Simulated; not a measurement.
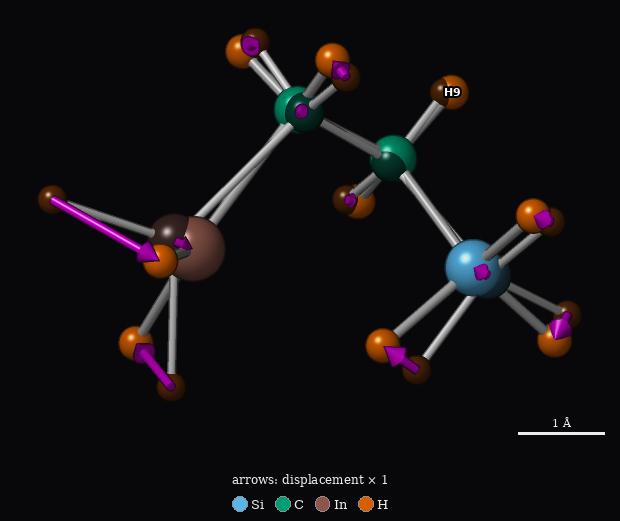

This is a relaxation of C₂H₉InSi. The starting structure is drawn faded, the final one solid; purple arrows show the displacements, at their true length. The two geometries are superimposed by the best rigid fit.

Style: ball-and-stick. Shown at a tilt.

The start comes from GFN2-xTB.

These are results of RKS PBE0-D4/def2-TZVP, not measurements. Settings: force threshold 0.005 eV/Å; at most 150 steps.

**Atoms of which element are displaced furthest, and by how much?**

Hydrogen: up to 1.63 Å, against 0.23 Å for indium.

**Describe the change and its energy.**

The atom that moves furthest after the best rigid fit is an H atom (1.63 Å). Largest moves by element: H 1.63 Å, In 0.23 Å, Si 0.23 Å, C 0.18 Å. Some distances before and after: H–In 3.225 → 2.496 Å, In–Si 3.773 → 3.354 Å, C–In 2.239 → 2.185 Å, H–Si 1.475 → 1.513 Å. Bond angles that change, for instance: C–In–H 127.6° → 116.5°, H–In–H 110.9° → 120.7°, C–Si–H 108.0° → 115.8°. Among other motions, groups turn about C–In by about 60°. After 20 geometry steps the energy has fallen by 18.4 kJ/mol. Largest force component: 1 eV/Å at the start, 0.0019 eV/Å at the end.

The PBE0-D4/def2-TZVP relaxation behind this (13 atoms in its input) needed 94 s (wall time) on 4 threads of Arm Neoverse V1. The command was `dft run in.yaml --threads 4 --pin off --events-out ev --progress --plain --max-ram 10444MiB`. The host was shared, and the program was a development build.
